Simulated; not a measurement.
# Pair distributions of amorphous Ga₂O₃

Amorphous Ga₂O₃ at 5.04 g/cm³. 175 atoms were melted at 4500 K with the pair potential of Pedone and co-workers (2006) and cooled to 300 K at 20 K/ps; then Ga took the place of Fe. After that cell and atoms were relaxed with revPBE. g(r) compares the number of pairs at each distance with that of a uniform spread of atoms, here smoothed by 0.05 Å.

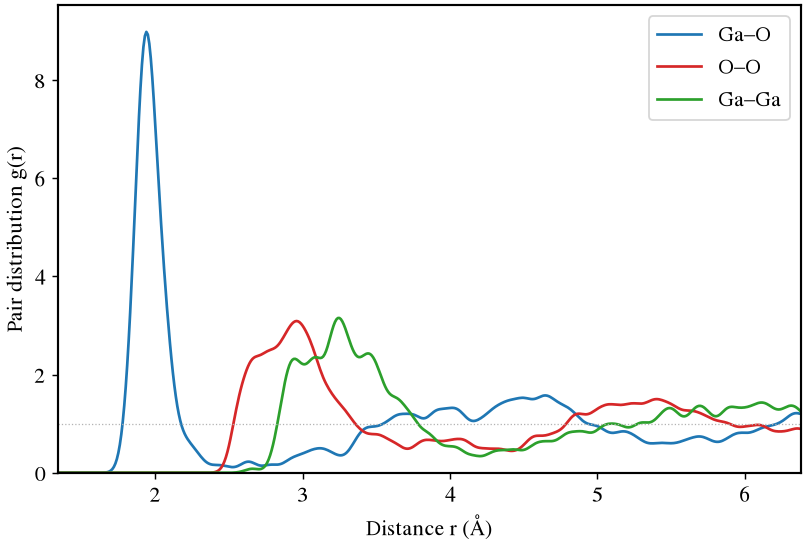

**Whose first peak comes first?** Ga–O, at 1.94 Å.

**How many O neighbours has a Ga atom, and does the number depend on a cutoff?** g(r) of Ga–O peaks at 1.9 Å. Counted to 2.5 Å, a Ga atom has 5.0 O neighbours on average, and 0.1 Å less makes that 4.9.

Values given without a source come from calculations.

Cost of the run (cell relaxation, revPBE, Ga2O3, 175 atoms, k-mesh 1×1×1, cutoff 420 eV): 53 min of wall time on 4 threads of Arm Neoverse V1, shared host.
